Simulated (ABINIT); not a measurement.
Consider Li3SF, space group Pm-3m.

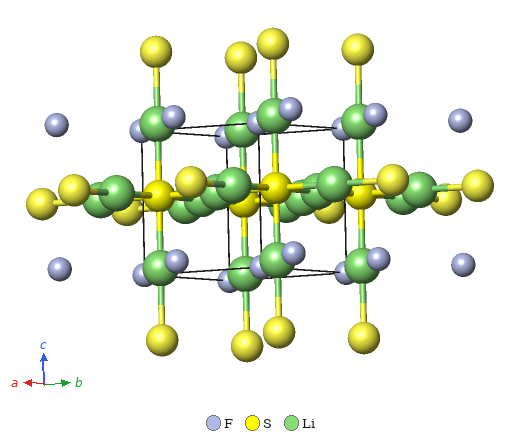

The structure (fluorine light blue, sulfur yellow, lithium green). 2×2×1 cells are drawn. Some periodic images of atoms are drawn too.

```xyz
5
Lattice="4.3907 0.0000 0.0000 0.0000 4.3907 0.0000 0.0000 0.0000 4.3907" Properties=species:S:1:pos:R:3 pbc="T T T"
F     0.0000    0.0000    0.0000
S     2.1953    2.1953    2.1953
Li    2.1953    2.1953    0.0000
Li    2.1953    0.0000    2.1953
Li    0.0000    2.1953    2.1953
```

Level of theory: DFT LDA, scalar-relativistic, plane waves, PseudoDojo norm-conserving pseudopotentials, in ABINIT 10.8.3. Run with cutoff 34 Ha, 4×4×4 k-mesh, nonlocal form Legendre, fixed occupations, q point (0, 0, 0), field response on, Raman on, tolvrs 1.00e-10.

The structure was built from a prototype and need not be the compound's stable phase.

Question: Predict the Born charge (rows field, columns displacement), before the sum rule.

Neutrality makes the Born charges add up to zero. Symmetry leaves 3 kinds of site among the 5 atoms, and equivalent atoms share their principal values. Mean Born charge (rows field, columns displacement), before the sum rule: F1 -1.41, S2 -1.44, Li3 0.95 e.

Born charge (rows field, columns displacement), before the sum rule (e), principal values of the symmetric part by kind of site:

```csv
atom,atoms with these values,low,middle,high,mean
F1,1,-1.41,-1.41,-1.41,-1.41
S2,1,-1.44,-1.44,-1.44,-1.44
Li3,3,0.80,0.80,1.24,0.95
```

In full for F1:

```
-1.41  0.00  0.00
 0.00 -1.41  0.00
 0.00  0.00 -1.41
```

Wall times in the study that this comes from, which may hold more runs than are used here (ABINIT, LDA, Li3SF, 5 atoms, k-mesh 4×4×4, cutoff 34 Ha), all on 4 MPI ranks of Arm Neoverse V1, shared host:

| run | wall time |
| --- | --- |
| single point | 6.7 s |
| zone-centre linear response | 3.1 min |

Each time is that of one step. Some steps read the files of earlier runs, which need not all be listed here.

[Host names and launcher messages were left out of these logs when they were recorded.]

[Logs are printed without paths, hosts, clocks, repeated set-up lines and the standing remarks that a program may print on its own settings, such as how far it seeks lower states.]

[Hosts, paths, dates, database ids (printed as entryN), source tags and the programs' standing remarks are cut or masked in the printed files.]
